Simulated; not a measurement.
## Pt: geometry relaxation

Pt (1 atom in the cell), computed with DFT, LDA, PAW with the program's default frozen-core files, scalar-relativistic, no spin polarisation.

The structure was built on a prototype by a generator; it need not be a known phase. It belongs to a series of runs on one base structure; here: bcc relaxed, PAW files. Figures and captions count atoms from 1; the log counts them from 0 in places.

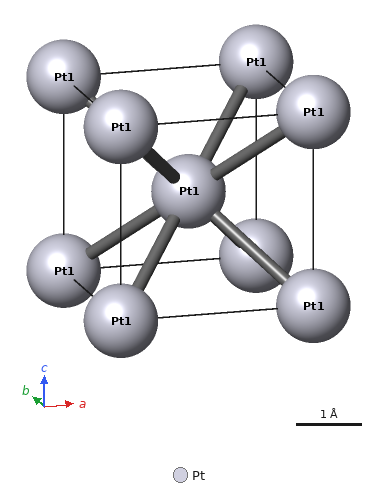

*The input geometry (ball-and-stick view of the cell 2 times as large as that of the calculation, set on its symmetry axes, seen slightly off an axis; atoms are numbered from 1 in the order of the input).*

Input file:
```yaml
crystal:
  lattice:
    - [-1.5456694941, 1.5456694941, 1.5456694941]
    - [1.5456694941, -1.5456694941, 1.5456694941]
    - [1.5456694941, 1.5456694941, -1.5456694941]
  atoms:
    - { symbol: Pt, position: [0.0, 0.0, 0.0] }
kpoints:
  mp_grid: { grid: [19, 19, 19] }
scf:
  occupations: { method: fermi_dirac, width: 0.05 }
hamiltonian:
  xc: lda
  pseudopotentials: { kind: paw }
output:
  forces: true
  stress: true
relax:
  f_tol: 0.005
  max_steps: 40
  cell: {}
```

Machine: 1 thread of Arm Neoverse V2, 24 GiB of memory available, shared host.

Launched with:
```bash
dft run input.yaml --threads 1 --pin off --max-ram 3072MiB --backend cpu --events-out ev --progress --plain --runs-dir out
```

What the program printed:
```
Engine: dft, aarch64-unknown-linux-gnu
Pseudopotentials: kind: paw
Pseudopotential: Pt, paw, valence charge 18, recommended cutoff 420 eV (normal), Pt.paw
Functional definition: SPW92
  exchange = slater_x
  correlation = pw_c
Crystal: 1 atoms, lattice volume = 14.771 Å³
Basis set: ecut = 420 eV, 321 PW (Γ)
Bands: 13, of which v1, the nominal top of the filled ones, is band 9 counted from 1 (8 counted from 0)
Symmetry: 48 space group operations
Space group: Im-3m (ITA 229), of the structure as read, at distance tolerance 2.5e-5 Å
k-points: 220 of 6859
Non-local potential: Pt, projectors of the file, l = 0: 3, l = 1: 2, l = 2: 2, l = 3: 1
PAW form: soft (Blöchl's): semilocal exchange-correlation on the pseudo side does not see the compensation charge
PAW frozen core: Pt, regenerated for the run's functional, and the local potential with it (the file was generated under x = pbe(κ = 0.804, μ = 0.2195149727645171), c = pbe(β = 0.06672455060314922))
PAW one-centre angular grid: Pt, 590 points (default); XC on 64 Gauss nodes
Initial density: superposition of atomic densities (neutral atoms: chi_scale 0, normalization atom), corrected by the library's trained network
Initial wavefunctions: pseudopotential atomic-orbital guess
Functional: x = slater, c = lda
SCF iter   1: F=—  HF=-12244.867252 eV  |F-HF|=—  |Δ(HF+E_count)|=         —  Δρ=6.08e-3  dr2=1.45e-3  ethr=1.77e-3  ⟨swp⟩=5.1  Hψ=16108  notcnv=0
preconditioner: auto → none  [metal: Δε(μ)=0.008 eV  Ē_g=14.337 eV  σ=0.050 eV  W_gap=0.04  n_scr=0 (ndim 8)  ℏωp=30.6 eV  f_vac=0.000  D(μ)=1.47/eV (n_scr^D=18)]
SCF iter   2: F=—  HF=-12244.866756 eV  |F-HF|=—  |Δ(HF+E_count)|=   4.97e-4  Δρ=2.81e-3  dr2=2.25e-4  ethr=8.05e-6  ⟨swp⟩=1.9  Hψ=5390  notcnv=0
SCF iter   3: F=—  HF=-12244.866768 eV  |F-HF|=—  |Δ(HF+E_count)|=   1.28e-5  Δρ=8.97e-4  dr2=3.02e-5  ethr=1.25e-6  ⟨swp⟩=2.2  Hψ=4830  notcnv=0
SCF iter   4: F=—  HF=-12244.866768 eV  |F-HF|=—  |Δ(HF+E_count)|=   2.89e-8  Δρ=8.12e-5  dr2=3.66e-7  ethr=1.68e-7  ⟨swp⟩=2.5  Hψ=4011  notcnv=0
iter 5 did not close the SCF: its close was put off for the readings that it lacked (scf_convergence_deferred on its scf_iter line)
SCF iter   5: F=-12244.866768 eV  HF=-12244.866768 eV  |F-HF|=4.89e-8  |Δ(HF+E_count)|=   1.42e-8  Δρ=2.74e-5  dr2=7.83e-8  ethr=2.03e-9  ⟨swp⟩=2.4  Hψ=4217  notcnv=0
SCF iter   6: F=-12244.866768 eV  HF=-12244.866768 eV  |F-HF|=5.48e-9  |Δ(HF+E_count)|=   2.52e-8  Δρ=9.05e-6  dr2=8.87e-9  ethr=4.35e-10  ⟨swp⟩=2.0  Hψ=8616  notcnv=0
SCF 1 converged in 6 iterations: F = -12244.866768 eV  dr2 = 8.87e-9
  greatest PAW one-centre occupation: 1.000 electrons in one spin orbital (limit 2), on the Pt atom at site 0 (counted from 0), in its partial waves of l = 0
relax step   1: F+E_penalty+E_count = -12244.86676836 eV  Δ(F+E_penalty+E_count) = +0.000e0 eV  max|allowed force component| = 0.000e0 eV/Å  Δτ_max = 0.0000 Å  P = +3.202 GPa  Ω = 14.771 Å³  (6 SCF iters, dr2 threshold 1.00e-7 eV, accepted)
Crystal: 1 atoms, lattice volume = 15.189 Å³
Initial density: handed on by an earlier stage of this run
Initial wavefunctions: those handed on with the density
iter 1 solved again at ethr=1.60e-6 eV; its pass at ethr=3.10e-3 eV (dr2=2.89e-4 eV) is discarded
SCF iter   1: F=—  HF=-12244.864262 eV  |F-HF|=—  |Δ(HF+E_count)|=         —  Δρ=2.12e-3  dr2=3.47e-4  ethr=1.60e-6  ⟨swp⟩=1.3  Hψ=19155  notcnv=0
preconditioner: auto → none  [metal: Δε(μ)=0.015 eV  Ē_g=14.026 eV  σ=0.050 eV  W_gap=0.07  n_scr=0 (ndim 8)  ℏωp=30.1 eV  f_vac=0.000  D(μ)=1.53/eV (n_scr^D=18)]
SCF iter   2: F=—  HF=-12244.864186 eV  |F-HF|=—  |Δ(HF+E_count)|=   7.52e-5  Δρ=9.77e-4  dr2=4.65e-5  ethr=1.60e-6  ⟨swp⟩=2.1  Hψ=3803  notcnv=0
SCF iter   3: F=—  HF=-12244.864178 eV  |F-HF|=—  |Δ(HF+E_count)|=   8.75e-6  Δρ=3.16e-4  dr2=6.30e-6  ethr=2.58e-7  ⟨swp⟩=2.1  Hψ=4880  notcnv=0
SCF iter   4: F=-12244.864177 eV  HF=-12244.864177 eV  |F-HF|=1.25e-8  |Δ(HF+E_count)|=   5.16e-7  Δρ=2.60e-5  dr2=2.39e-8  ethr=5.56e-10  ⟨swp⟩=3.0  Hψ=11006  notcnv=0
SCF 2 converged in 4 iterations: F = -12244.864177 eV  dr2 = 2.39e-8
relax step   2: F+E_penalty+E_count = -12244.86417714 eV  Δ(F+E_penalty+E_count) = +2.591e-3 eV  max|allowed force component| = 0.000e0 eV/Å  Δτ_max = 0.0000 Å  P = -4.854 GPa  Ω = 15.189 Å³  energy of the carried Pulay correction = -1.241e-4 eV  (4 SCF iters, dr2 threshold 1.00e-7 eV, rejected (line search))
Crystal: 1 atoms, lattice volume = 14.934 Å³
iter 1 solved again at ethr=8.46e-7 eV; its pass at ethr=3.10e-3 eV (dr2=1.52e-4 eV) is discarded
SCF iter   1: F=—  HF=-12244.868302 eV  |F-HF|=—  |Δ(HF+E_count)|=         —  Δρ=1.30e-3  dr2=1.32e-4  ethr=8.46e-7  ⟨swp⟩=1.1  Hψ=19032  notcnv=0
preconditioner: auto → none  [metal: Δε(μ)=0.004 eV  Ē_g=14.219 eV  σ=0.050 eV  W_gap=0.02  n_scr=0 (ndim 8)  ℏωp=30.4 eV  f_vac=0.000  D(μ)=1.50/eV (n_scr^D=18)]
SCF iter   2: F=—  HF=-12244.868273 eV  |F-HF|=—  |Δ(HF+E_count)|=   2.93e-5  Δρ=5.90e-4  dr2=1.66e-5  ethr=7.35e-7  ⟨swp⟩=2.2  Hψ=3795  notcnv=0
SCF iter   3: F=—  HF=-12244.868270 eV  |F-HF|=—  |Δ(HF+E_count)|=   2.92e-6  Δρ=2.00e-4  dr2=2.24e-6  ethr=9.22e-8  ⟨swp⟩=2.0  Hψ=4862  notcnv=0
SCF iter   4: F=—  HF=-12244.868270 eV  |F-HF|=—  |Δ(HF+E_count)|=   3.58e-7  Δρ=1.42e-5  dr2=7.72e-9  ethr=1.24e-8  ⟨swp⟩=1.9  Hψ=3720  notcnv=0
SCF iter   5: F=—  HF=-12244.868270 eV  |F-HF|=—  |Δ(HF+E_count)|=   7.13e-9  Δρ=1.69e-6  dr2=1.18e-10  ethr=4.29e-11  ⟨swp⟩=2.6  Hψ=5135  notcnv=0
SCF iter   6: F=-12244.868270 eV  HF=-12244.868270 eV  |F-HF|=9.09e-12  |Δ(HF+E_count)|=  6.55e-11  Δρ=1.12e-7  dr2=5.08e-13  ethr=1.00e-12  ⟨swp⟩=5.0  Hψ=10890  notcnv=0
SCF 3 converged in 6 iterations: F = -12244.868270 eV  dr2 = 5.08e-13
relax step   3: F+E_penalty+E_count = -12244.86826973 eV  Δ(F+E_penalty+E_count) = -1.501e-3 eV  max|allowed force component| = 0.000e0 eV/Å  Δτ_max = 0.0000 Å  P = -0.119 GPa  Ω = 14.934 Å³  energy of the carried Pulay correction = -4.893e-5 eV  (6 SCF iters, accepted)
Crystal: 1 atoms, lattice volume = 14.928 Å³
iter 1 solved again at ethr=3.20e-10 eV; its pass at ethr=3.10e-3 eV (dr2=5.76e-8 eV) is discarded
SCF iter   1: F=—  HF=-12244.868274 eV  |F-HF|=—  |Δ(HF+E_count)|=         —  Δρ=3.00e-5  dr2=6.70e-8  ethr=3.20e-10  ⟨swp⟩=2.0  Hψ=18368  notcnv=0
preconditioner: auto → none  [metal: Δε(μ)=0.002 eV  Ē_g=14.227 eV  σ=0.050 eV  W_gap=0.01  n_scr=0 (ndim 8)  ℏωp=30.4 eV  f_vac=0.000  D(μ)=1.50/eV (n_scr^D=18)]
SCF iter   2: F=-12244.868274 eV  HF=-12244.868274 eV  |F-HF|=2.21e-9  |Δ(HF+E_count)|=   1.52e-8  Δρ=1.40e-5  dr2=9.20e-9  ethr=1.98e-10  ⟨swp⟩=2.4  Hψ=9669  notcnv=0
SCF 4 converged in 2 iterations: F = -12244.868274 eV  dr2 = 9.20e-9
relax step   4: F+E_penalty+E_count = -12244.86827376 eV  Δ(F+E_penalty+E_count) = -4.030e-6 eV  max|allowed force component| = 0.000e0 eV/Å  Δτ_max = 0.0000 Å  P = -0.003 GPa  Ω = 14.928 Å³  energy of the carried Pulay correction = -4.716e-5 eV  (2 SCF iters, dr2 threshold 3.56e-8 eV, accepted)
Initial wavefunctions: pseudopotential atomic-orbital guess (no wavefunctions were taken with the density)
iter 1 solved again at ethr=2.82e-8 eV; its pass at ethr=3.10e-3 eV (dr2=5.07e-6 eV) is discarded
SCF iter   1: F=—  HF=-12244.868317 eV  |F-HF|=—  |Δ(HF+E_count)|=         —  Δρ=2.00e-5  dr2=7.88e-9  ethr=2.82e-8  ⟨swp⟩=2.8  Hψ=22856  notcnv=0
preconditioner: auto → none  [metal: Δε(μ)=0.009 eV  Ē_g=14.220 eV  σ=0.050 eV  W_gap=0.05  n_scr=0 (ndim 8)  ℏωp=30.4 eV  f_vac=0.000  D(μ)=1.50/eV (n_scr^D=18)]
SCF iter   2: F=—  HF=-12244.868319 eV  |F-HF|=—  |Δ(HF+E_count)|=   1.54e-6  Δρ=9.87e-6  dr2=1.94e-9  ethr=4.38e-11  ⟨swp⟩=2.0  Hψ=4171  notcnv=0
SCF iter   3: F=—  HF=-12244.868319 eV  |F-HF|=—  |Δ(HF+E_count)|=   1.15e-9  Δρ=1.08e-6  dr2=1.63e-10  ethr=1.08e-11  ⟨swp⟩=1.9  Hψ=4414  notcnv=0
SCF iter   4: F=-12244.868319 eV  HF=-12244.868319 eV  |F-HF|=5.46e-12  |Δ(HF+E_count)|=  6.37e-11  Δρ=2.23e-7  dr2=2.92e-12  ethr=1.00e-12  ⟨swp⟩=3.6  Hψ=11980  notcnv=0
SCF 5 converged in 4 iterations: F = -12244.868319 eV  dr2 = 2.92e-12
relax step   5: F+E_penalty+E_count = -12244.86831898 eV  Δ(F+E_penalty+E_count) = -4.522e-5 eV  max|allowed force component| = 0.000e0 eV/Å  Δτ_max = 0.0000 Å  P = -0.006 GPa  Ω = 14.928 Å³  stress off target by 6.05e-3 GPa  SCF on the basis re-selected at this cell (its energy is not comparable with the rows above)  (4 SCF iters)
```

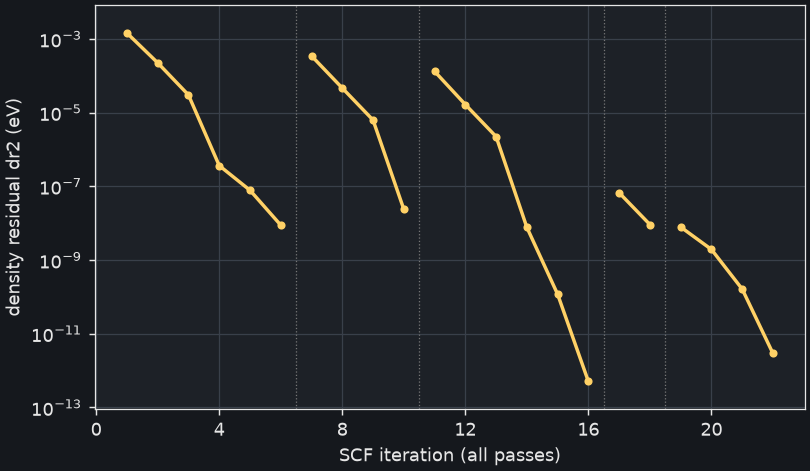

*Convergence of the self-consistent field: density residual dr2 against the SCF iteration. The dotted lines part the SCF passes of the relaxation: geometry steps, rejected trials and re-solves on a re-selected basis.*

The 5 passes take 2 to 6 iterations each, 22 in all.

```
basis re-selected at this cell: Δ(F+E_penalty+E_count) = -4.522e-5 eV, ΔP = -0.003 GPa vs the last step (what re-selecting the basis moved, of the pressure what is left beyond the Pulay correction that the steps carried, after the strain that the cell walked since its last selection, with what the two solves' SCF thresholds leave and, on support functions, any second-order correction that the steps lacked; it is no measure of the basis error at this ecutwfc). This SCF's stress stands 6.05e-3 GPa from its target on what of the cell is left free (relax.cell.stress_tol is 5.00e-2 GPa) and its largest allowed force component is 0.00e0 eV/Å (relax.f_tol is 5.00e-3 eV/Å): within both
SCF converged after 4 iterations
Free energy (F): -12244.868319 eV
Harris-Foulkes:  -12244.868319 eV  (|F-HF|=5.46e-12)
Internal energy: -12244.856729 eV  (E = F + TS)
E sigma→0 (E₀):  -12244.862524 eV
Entropy (-TS):   -0.011590 eV (-11.590 meV/atom)
Fermi energy:    23.107294 eV
--- Per-component energies (eV) ---
  E_band       = -129.826871
  E_kinetic    = 639.543722
  E_local      = -1455.673609  (includes V_loc(G=0)·N_el)
  E_nonlocal   = 207.184297
  E_hartree    = 538.762876
  E_xc         = -260.778867
  E_vxc        = -303.246743  (∫ρ·V_xc dr)
  E_paw        = -9177.851050  (= ΣΔE_a)
  E_vpaw       = -295.160391  (= ΣTr[D̂ρ^β])
  E_aug_tail   = 0.000164  (compensation charges beyond the density's cutoff)
  E_ewald      = -2736.508131
  E_core_change = 0.463869  (= ΣΔE_core)
  E_smearing   = -0.011590  (= −TS)
  E_closure    = 0.000000  (closes the sum)
  Σ components = -12244.868319   (vs F -12244.868319, Δ=0.00e0)
--- Forces (eV/Å), atoms counted from 1 ---
  atom   1  Pt     0.00000000    -0.00000000    -0.00000000
  max |Σ_I F_I| component: 5.92e-31 eV/Å
--- Stress (GPa, compression-positive) ---
       -0.006050       0.000000       0.000000
        0.000000      -0.006050      -0.000000
       -0.000000      -0.000000      -0.006050
  P = ⅓ Tr σ = -0.0060 GPa (-0.060 kbar)
--- Relaxed structure (4 steps of the walk, 3 accepted, 1 SCFs on fresh bases) ---
  F+E_penalty+E_count = -12244.86831898 eV   max|allowed force component| = 0.000e0 eV/Å   (the final SCF, on the basis selected at the relaxed cell)
  cell:  # Å, volume = 14.9283 Å³
    - [-1.551136407233398, 1.551136407233398, 1.551136407233398]
    - [1.551136407233398, -1.551136407233398, 1.551136407233398]
    - [1.551136407233398, 1.551136407233398, -1.551136407233398]
  atoms:
    - { symbol: Pt, position: [0.0, 0.0, 0.0] }
```

Trajectory as extended XYZ (Å, eV, eV/Å), 5 frames, from step=1 to step=5:
```
1
Lattice="-1.5457 1.5457 1.5457 1.5457 -1.5457 1.5457 1.5457 1.5457 -1.5457" Properties=species:S:1:pos:R:3:forces:R:3 step=1 energy=-12244.86677 pressure_GPa=3.20
Pt    0.0000    0.0000    0.0000    0.0000   0.0000   0.0000
1
Lattice="-1.5601 1.5601 1.5601 1.5601 -1.5601 1.5601 1.5601 1.5601 -1.5601" Properties=species:S:1:pos:R:3:forces:R:3 step=2 energy=-12244.86418 pressure_GPa=-4.85 accepted=F
Pt    0.0000    0.0000    0.0000    0.0000   0.0000   0.0000
1
Lattice="-1.5513 1.5513 1.5513 1.5513 -1.5513 1.5513 1.5513 1.5513 -1.5513" Properties=species:S:1:pos:R:3:forces:R:3 step=3 energy=-12244.86827 pressure_GPa=-0.12
Pt    0.0000    0.0000    0.0000    0.0000   0.0000   0.0000
1
Lattice="-1.5511 1.5511 1.5511 1.5511 -1.5511 1.5511 1.5511 1.5511 -1.5511" Properties=species:S:1:pos:R:3:forces:R:3 step=4 energy=-12244.86827 pressure_GPa=-0.00
Pt    0.0000    0.0000    0.0000    0.0000   0.0000   0.0000
1
Lattice="-1.5511 1.5511 1.5511 1.5511 -1.5511 1.5511 1.5511 1.5511 -1.5511" Properties=species:S:1:pos:R:3:forces:R:3 step=5 energy=-12244.86832 pressure_GPa=-0.01
Pt    0.0000    0.0000    0.0000    0.0000   0.0000   0.0000
```

Summary:

```csv
quantity,value
outcome,converged
space group (tolerance 0.01 Å),Im-3m (229)
electrons treated,18
free energy,−12244.8683 eV
Fermi energy,23.107 eV
pressure,−0.01 GPa
final volume,14.93 Å³
largest force (length of the vector) at the end,under 0.001 eV/Å
final cell,"a = 2.687 Å, b = 2.687 Å, c = 2.687 Å, α = 109.47°, β = 109.47°, γ = 109.47°"
wall time,8.4 s
peak memory,0.28 GiB
```

Spin–orbit coupling is left out, which matters for Pt.
